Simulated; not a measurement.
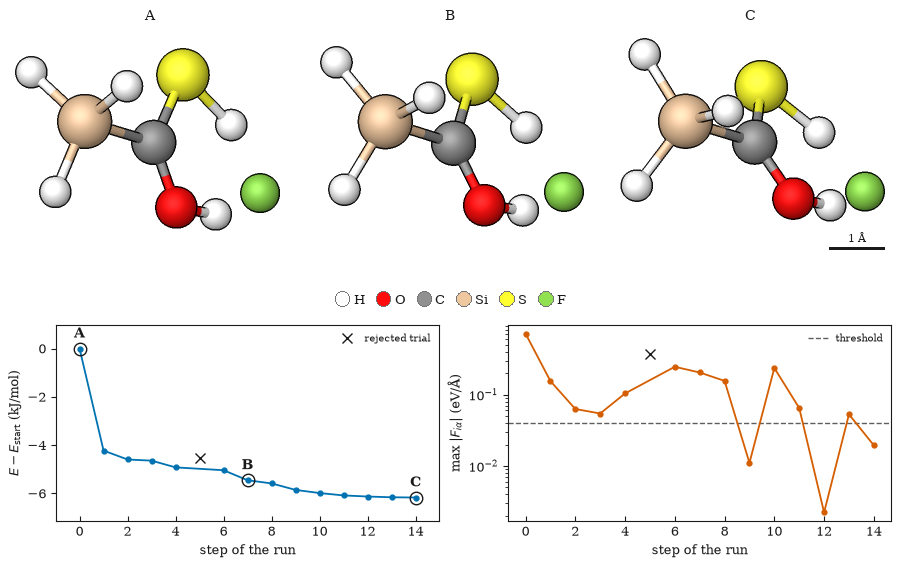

Frames of a constrained relaxation of CH₅FOSSi, marked on the history of the run. The picture is a ball-and-stick view, seen from a free direction.

The reaction that was planned forms S5–H6, H1–F7 and breaks H1–O2, H6–F7 (atoms numbered from 1 in input order).

Theory: RKS PBE0-D4/def2-SVP. Settings: held fixed: the distance between atoms 5 (S) and 6 (H), the distance between atoms 1 (H) and 7 (F), the distance between atoms 1 (H) and 2 (O), the distance between atoms 6 (H) and 7 (F), counting from 1; force threshold 0.04 eV/Å; at most 150 steps.

### Describe the path.

After 13 accepted moves (14 points after the start) the energy has fallen by 6.17 kJ/mol. The largest force component left free by the constraints goes from 0.71 to 0.019 eV/Å. The line search rejected the trial step at point 5 of the run, counted from 0. The forces were under the threshold at step 9 (counted from 0), but the run went on from there. The S atom moves most after the best rigid fit: 0.58 Å. Largest moves by element: S 0.58 Å, H 0.49 Å, O 0.43 Å, F 0.11 Å, Si 0.03 Å, C 0.02 Å. Near-neighbour distances that change, for instance: H–Si 1.461 → 1.489 Å, C–S 1.687 → 1.692 Å. Bond angles that change, for instance: H–O–C 112.8° → 110.1°, H–Si–H 113.4° → 110.8°, C–Si–H 106.0° → 108.7°. Among other motions, groups turn about C–Si by about 40°. The run took 63 s on 4 threads of Intel Xeon @ 2.50GHz, on a shared host. From step 0 to 7: the S atom moves most (0.29 Å), energy −5.45 kJ/mol. From step 7 to 14: the S atom moves most (0.29 Å), energy −0.71 kJ/mol.

```json
{"step": "0", "E − E(0), kJ/mol": "0.00", "largest force component, eV/Å": "0.7133", "note": ""}
{"step": "1", "E − E(0), kJ/mol": "-4.22", "largest force component, eV/Å": "0.1546", "note": ""}
{"step": "2", "E − E(0), kJ/mol": "-4.59", "largest force component, eV/Å": "0.0629", "note": ""}
{"step": "3", "E − E(0), kJ/mol": "-4.64", "largest force component, eV/Å": "0.0544", "note": ""}
{"step": "4", "E − E(0), kJ/mol": "-4.92", "largest force component, eV/Å": "0.1039", "note": ""}
{"step": "5", "E − E(0), kJ/mol": "-4.54", "largest force component, eV/Å": "0.3729", "note": "rejected"}
{"step": "6", "E − E(0), kJ/mol": "-5.04", "largest force component, eV/Å": "0.2454", "note": ""}
{"step": "7", "E − E(0), kJ/mol": "-5.45", "largest force component, eV/Å": "0.2040", "note": ""}
{"step": "8", "E − E(0), kJ/mol": "-5.58", "largest force component, eV/Å": "0.1558", "note": ""}
{"step": "9", "E − E(0), kJ/mol": "-5.85", "largest force component, eV/Å": "0.0111", "note": ""}
{"step": "10", "E − E(0), kJ/mol": "-5.98", "largest force component, eV/Å": "0.2360", "note": ""}
{"step": "11", "E − E(0), kJ/mol": "-6.08", "largest force component, eV/Å": "0.0649", "note": ""}
{"step": "12", "E − E(0), kJ/mol": "-6.13", "largest force component, eV/Å": "0.0022", "note": ""}
{"step": "13", "E − E(0), kJ/mol": "-6.16", "largest force component, eV/Å": "0.0530", "note": ""}
{"step": "14", "E − E(0), kJ/mol": "-6.17", "largest force component, eV/Å": "0.0195", "note": ""}
```
